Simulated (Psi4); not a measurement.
# Run report: SnH$_{2}$O$_{2}$, single-point calculation

System: SnH$_{2}$O$_{2}$.
Method: PBE/def2-TZVPP, RKS, core potentials def2 (Psi4 1.11).

The geometry comes from this level: PBE0-D4/def2-TZVP.

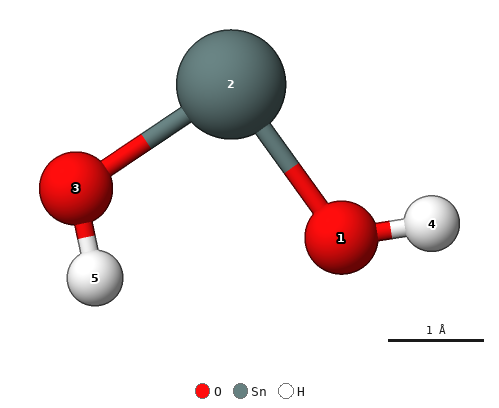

**Figure 1.** The structure (ball-and-stick view, seen at a tilt; atoms are numbered from 1 in the order of the input). Sticks mark near contacts. Bond lengths as drawn: H–O 0.96 Å and O–Sn 1.97 to 1.99 Å.

The input (calc.py):
```python
import psi4

psi4.set_memory(1600000000)
psi4.set_num_threads(1)
psi4.core.set_output_file('run.log', False)

mol = psi4.geometry("""
0 1
O     -0.984300     0.177800    -0.613800
Sn    -0.153700    -0.943900     0.800900
O      1.561800     0.002900     0.636100
H     -1.901200    -0.005600    -0.831400
H      1.527200     0.695100    -0.033300
units angstrom
symmetry c1
""")

options = {'basis': 'def2-TZVPP', 'scf_type': 'df', 'guess': 'huckel'}
psi4.set_options(options)

e = psi4.energy('pbe', molecule=mol)
print(f'pbe energy: {e:.10f} Eh')
for k, v in sorted(psi4.core.scalar_variables().items()):
    print(f'{k:45s} {v:18.10f}')
```

Run as:
```bash
python calc.py
```

The program's output:
```
=> Loading Basis Set <=

    Name: DEF2-TZVPP
    Role: ORBITAL
    Keyword: BASIS

    !!!  WARNING: ECP capability is in beta. Please check occupations closely.  !!!

         ---------------------------------------------------------
                                   SCF
                              RKS Reference
                        1 Threads,   1525 MiB Core
         ---------------------------------------------------------

  ==> Geometry <==

    Molecular point group: c1
    Full point group: C1

    Geometry (in Angstrom), charge = 0, multiplicity = 1:

       Center              X                  Y                   Z               Mass
    ------------   -----------------  -----------------  -----------------  -----------------
         O           -0.922127457982     0.889853557186    -1.234398614681    15.994914619570
         SN          -0.091527457982    -0.231846442814     0.180301385319   119.902201630000
         O            1.623972542018     0.714953557186     0.015501385319    15.994914619570
         H           -1.839027457982     0.706453557186    -1.451998614681     1.007825032230
         H            1.589372542018     1.407153557186    -0.653898614681     1.007825032230

  Running in c1 symmetry.

  Rotational constants: A =      0.32310  B =      0.23682  C =      0.13666 [cm^-1]
  Rotational constants: A =   9686.42745  B =   7099.68263  C =   4096.87298 [MHz]
  Nuclear repulsion =  127.037901285481269

  Charge       = 0
  Multiplicity = 1
  Electrons    = 40
  Nalpha       = 20
  Nbeta        = 20

  ==> Algorithm <==

  SCF Algorithm Type is DF.
  DIIS enabled.
  MOM disabled.
  Fractional occupation disabled.
  Guess Type is HUCKEL.
  Energy threshold   = 1.00e-06
  Density threshold  = 1.00e-06
  Integral threshold = 1.00e-12

  ==> Primary Basis <==

  Basis Set: DEF2-TZVPP
    Blend: DEF2-TZVPP
    Number of shells: 50
    Number of basis functions: 140
    Number of Cartesian functions: 161
    Spherical Harmonics?: true
    Max angular momentum: 3

  Core potential: DEF2-TZVPP
    Number of shells: 4
    Number of ECP primitives: 18
    Number of ECP core electrons: 28
    Max angular momentum: 3

  ==> DFT Potential <==

   => LibXC <=

    Version 7.1.2

   => Composite Functional: PBE <=

    PBE GGA Exchange-Correlation Functional

    Deriv               =              1
    GGA                 =           TRUE
    Meta                =          FALSE

    Exchange Hybrid     =          FALSE
    MP2 Hybrid          =          FALSE

   => Exchange Functionals <=

    1.0000     XC_GGA_X_PBE

   => Correlation Functionals <=

    1.0000     XC_GGA_C_PBE

   => LibXC Density Thresholds  <==

    XC_GGA_C_PBE:  1.00E-12
    XC_GGA_X_PBE:  1.00E-15

   => Molecular Quadrature <=

    Radial Scheme          =       TREUTLER
    Pruning Scheme         =           NONE
    Nuclear Scheme         =       TREUTLER

    Blocking Scheme        =         OCTREE
    BS radius alpha        =              1
    Pruning alpha          =              1
    Radial Points          =             75
    Spherical Points       =            302
    Total Points           =         109357
    Total Blocks           =            863
    Max Points             =            256
    Max Functions          =            138
    Weights Tolerance      =       1.00E-15

   => Loading Basis Set <=

    Name: (DEF2-TZVPP AUX)
    Role: JKFIT
    Keyword: DF_BASIS_SCF

  ==> Integral Setup <==

  DFHelper Memory: AOs need 0.064 GiB; user supplied 0.781 GiB.
  SCF_SUBTYPE=INCORE selected. In-core MEM_DF algorithm will be used.
  Using in-core AOs.

  ==> MemDFJK: Density-Fitted J/K Matrices <==

    J tasked:                   Yes
    K tasked:                    No
    wK tasked:                   No
    Memory [MiB]:               799
    Algorithm:                 Core
    Schwarz Cutoff:           1E-12
    Mask sparsity (%):       2.2755
    Fitting Condition:        1E-10

   => Auxiliary Basis Set <=

  Basis Set: (DEF2-TZVPP AUX)
    Blend: DEF2-UNIVERSAL-JKFIT
    Number of shells: 108
    Number of basis functions: 408
    Number of Cartesian functions: 535
    Spherical Harmonics?: true
    Max angular momentum: 5

  Cached 100.0% of DFT collocation blocks in 0.336 [GiB].

  Minimum eigenvalue in the overlap matrix is 2.0721914588E-03.
  Reciprocal condition number of the overlap matrix is 3.7551016759E-04.
    Using symmetric orthogonalization.

  ==> Pre-Iterations <==

 WARNING: Atomic UHF is not converging! Try casting from a smaller basis or call Rob at CCMST.
   -------------------------------------------------------
    Irrep   Nso     Nmo     Nalpha   Nbeta   Ndocc  Nsocc
   -------------------------------------------------------
     A        140     140      20      20      20       0
   -------------------------------------------------------
    Total     140     140      20      20      20       0
   -------------------------------------------------------

  ==> Iterations <==

                           Total Energy        Delta E     RMS |[F,P]|

   @DF-RKS iter   1:  -365.33889090739228   -3.65339e+02   1.25223e-02 DIIS/ADIIS
   @DF-RKS iter   2:  -365.83580444209724   -4.96914e-01   3.67384e-03 DIIS/ADIIS
   @DF-RKS iter   3:  -365.89441422791589   -5.86098e-02   2.38810e-03 DIIS/ADIIS
   @DF-RKS iter   4:  -365.92267682112595   -2.82626e-02   9.55475e-04 DIIS/ADIIS
   @DF-RKS iter   5:  -365.92797112448199   -5.29430e-03   4.58962e-04 DIIS/ADIIS
   @DF-RKS iter   6:  -365.92959347450056   -1.62235e-03   5.78979e-05 DIIS
   @DF-RKS iter   7:  -365.92959087806685    2.59643e-06   5.97598e-05 DIIS
   @DF-RKS iter   8:  -365.92961761199251   -2.67339e-05   1.18171e-05 DIIS
   @DF-RKS iter   9:  -365.92961869507047   -1.08308e-06   2.97930e-06 DIIS
   @DF-RKS iter  10:  -365.92961876976710   -7.46966e-08   5.25629e-07 DIIS
  Energy and wave function converged.

  ==> Post-Iterations <==

   Electrons on quadrature grid:
      Ntotal   =   40.0000383023 ; deviation = 3.830e-05

    Orbital Energies [Eh]
    ---------------------

    Doubly Occupied:

       1A    -18.733720     2A    -18.728881     3A     -4.890528
       4A     -3.276819     5A     -3.269414     6A     -3.266303
       7A     -0.953400     8A     -0.948401     9A     -0.936740
      10A     -0.934115    11A     -0.928914    12A     -0.872204
      13A     -0.844715    14A     -0.462048    15A     -0.411106
      16A     -0.332878    17A     -0.277740    18A     -0.275879
      19A     -0.249954    20A     -0.231443

    Virtual:

      21A     -0.095141    22A     -0.038784    23A     -0.011942
      24A      0.045803    25A      0.074962    26A      0.090520
      27A      0.115060    28A      0.133101    29A      0.189447
      30A      0.192259    31A      0.196077    32A      0.221028
      33A      0.263817    34A      0.271093    35A      0.364787
      36A      0.394253    37A      0.463323    38A      0.475541
      39A      0.483659    40A      0.492224    41A      0.514249
      42A      0.564255    43A      0.601008    44A      0.619980
      45A      0.642081    46A      0.658083    47A      0.686807
      48A      0.705801    49A      0.724377    50A      0.733889
      51A      0.774921    52A      0.782883    53A      0.802179
      54A      0.834497    55A      0.915980    56A      0.923150
      57A      1.008806    58A      1.039141    59A      1.049434
      60A      1.055444    61A      1.071944    62A      1.095320
      63A      1.166362    64A      1.208734    65A      1.227581
      66A      1.642212    67A      1.665498    68A      1.683985
      69A      1.749342    70A      1.766772    71A      1.796356
      72A      1.853677    73A      1.866814    74A      1.932133
      75A      2.079301    76A      2.167368    77A      2.204723
      78A      2.211051    79A      2.254071    80A      2.297516
      81A      2.311189    82A      2.353198    83A      2.404201
      84A      2.423671    85A      2.508874    86A      2.523131
      87A      2.633929    88A      2.763048    89A      2.932646
      90A      3.036811    91A      3.171698    92A      3.183862
      93A      3.190753    94A      3.253121    95A      3.259280
      96A      3.305466    97A      3.411056    98A      3.522217
      99A      3.524978   100A      3.683337   101A      3.734973
     102A      3.922476   103A      3.944795   104A      3.984859
     105A      4.022046   106A      4.141999   107A      4.157470
     108A      4.771982   109A      4.795351   110A      5.052918
     111A      5.066753   112A      5.068867   113A      5.084558
     114A      5.306819   115A      5.325637   116A      5.336967
     117A      5.357682   118A      6.239135   119A      6.263486
     120A      6.295235   121A      6.310330   122A      6.311611
     123A      6.376136   124A      6.458376   125A      6.499890
     126A      6.526452   127A      6.539153   128A      6.607411
     129A      6.679267   130A      6.986622   131A      7.042761
     132A      7.225119   133A      7.239658   134A     36.055401
     135A     36.605104   136A     36.821747   137A     36.846647
     138A     43.117691   139A     43.157166   140A    113.439227

    Final Occupation by Irrep:
              A
    DOCC [    20 ]
    NA   [    20 ]
    NB   [    20 ]

  @DF-RKS Final Energy:  -365.92961876976710

   => Energetics <=

    Nuclear Repulsion Energy =            127.0379012854812686
    One-Electron Energy =                -838.9909958566769319
    Two-Electron Energy =                 381.8857472954443892
    DFT Exchange-Correlation Energy =     -35.8622714940159000
    Empirical Dispersion Energy =           0.0000000000000000
    VV10 Nonlocal Energy =                  0.0000000000000000
    Total Energy =                       -365.9296187697671030

Computation Completed

Properties will be evaluated at   0.000000,   0.000000,   0.000000 [a0]

Properties computed using the SCF density matrix

 Multipole Moments:

 ------------------------------------------------------------------------------------
     Multipole            Electronic (a.u.)      Nuclear  (a.u.)        Total (a.u.)
 ------------------------------------------------------------------------------------

 L = 1.  Multiply by 2.5417464519 to convert [e a0] to [Debye]
 Dipole X            :         -7.1587232            6.3334203           -0.8253030
 Dipole Y            :        -19.0295094           18.6165279           -0.4129816
 Dipole Z            :         14.9496127          -14.9107793            0.0388334
 Magnitude           :                                                    0.9236811

 ------------------------------------------------------------------------------------

	total time  =          7 seconds =       0.12 minutes
```

Standard output:
```
pbe energy: -365.9296187698 Eh
CURRENT ENERGY                                   -365.9296187698
CURRENT REFERENCE ENERGY                         -365.9296187698
DD SOLVATION ENERGY                                 0.0000000000
DFT FUNCTIONAL TOTAL ENERGY                      -365.9296187698
DFT TOTAL ENERGY                                 -365.9296187698
DFT VV10 ENERGY                                     0.0000000000
DFT XC ENERGY                                     -35.8622714940
GRID ELECTRONS ALPHA                               20.0000191511
GRID ELECTRONS BETA                                20.0000191511
GRID ELECTRONS TOTAL                               40.0000383023
NUCLEAR REPULSION ENERGY                          127.0379012855
ONE-ELECTRON ENERGY                              -838.9909958567
PCM POLARIZATION ENERGY                             0.0000000000
PE ENERGY                                           0.0000000000
SCF ITERATION ENERGY                             -365.9296187698
SCF ITERATIONS                                     10.0000000000
SCF TOTAL ENERGY                                 -365.9296187698
TWO-ELECTRON ENERGY                               381.8857472954
XC GRID RADIAL POINTS                              75.0000000000
XC GRID SPHERICAL POINTS                          302.0000000000
XC GRID TOTAL POINTS                           109357.0000000000
```

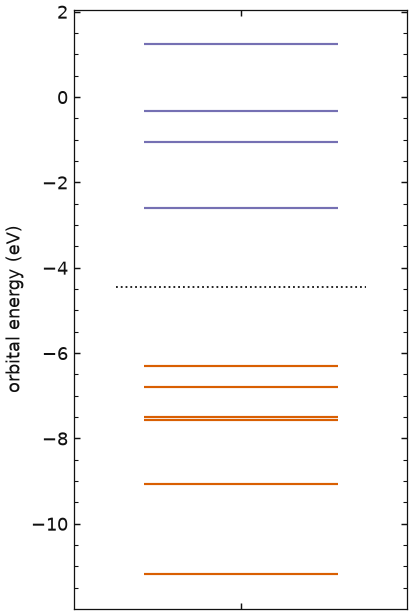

**Figure 2.** Orbital energies near the frontier; the dotted line parts filled from empty levels, and levels within 0.02 eV of each other stand side by side. Highest filled −6.30 eV, lowest empty −2.59 eV, 3.71 eV apart.

Key numbers:

```json
{"quantity": "outcome", "value": "converged"}
{"quantity": "total energy", "value": "−365.929619 hartree"}
{"quantity": "basis functions", "value": "140"}
{"quantity": "HOMO", "value": "−6.30 eV"}
{"quantity": "LUMO", "value": "−2.59 eV"}
{"quantity": "dipole moment", "value": "2.35 D"}
{"quantity": "hardware", "value": "1 thread of Intel Xeon @ 2.50GHz (Skylake/Cascade Lake), 64 GiB of memory available, shared host"}
{"quantity": "wall time", "value": "9 s"}
{"quantity": "peak memory", "value": "0.61 GiB"}
```
